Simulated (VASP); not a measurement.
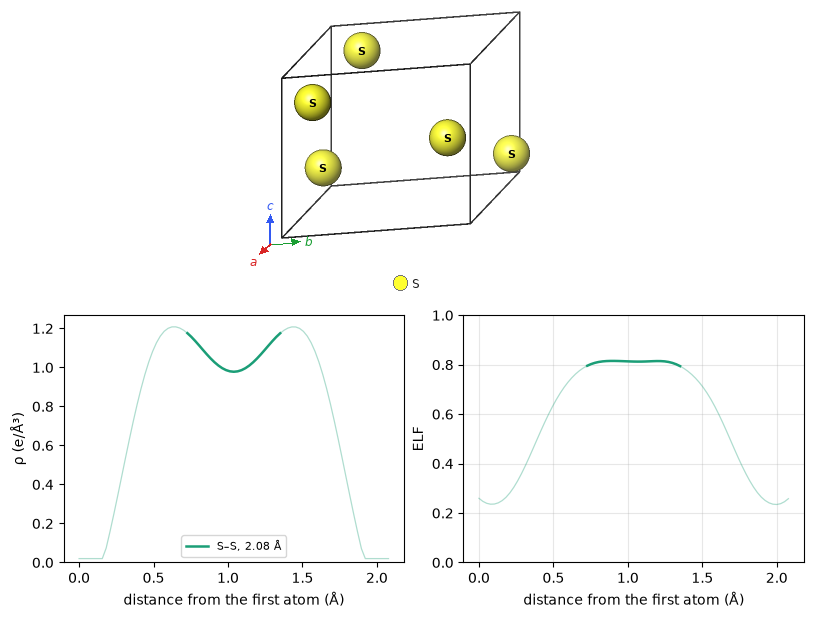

Figure 1: S. Valence pseudo-density and ELF along straight lines between neighbouring atoms. Thin, pale parts lie inside the atomic spheres. The structure is drawn too.

Space group P3₂21; a generated structure, not necessarily the stable one.

Level of theory: Kohn-Sham DFT of a periodic cell, PBE, VASP PAW PBE potentials, recommended (VASP 6.6.1).

In a PAW calculation such maps are meaningful between the atoms, not at the nuclei.

**What can be read from the curves?**

S–S (2.08 Å): the density is about 0.98 e/Å³ at the midpoint; the ELF peaks at about 0.80 between the atoms (a covalent bond).

Timing: the PBE single point behind this (3 atoms in its input) needed 37 s of wall time on one MPI rank of Intel Xeon Platinum 8488C (Sapphire Rapids). Command: `mpirun -np 1 vasp_std > vasp.out`. The host was shared, so the time is rough.
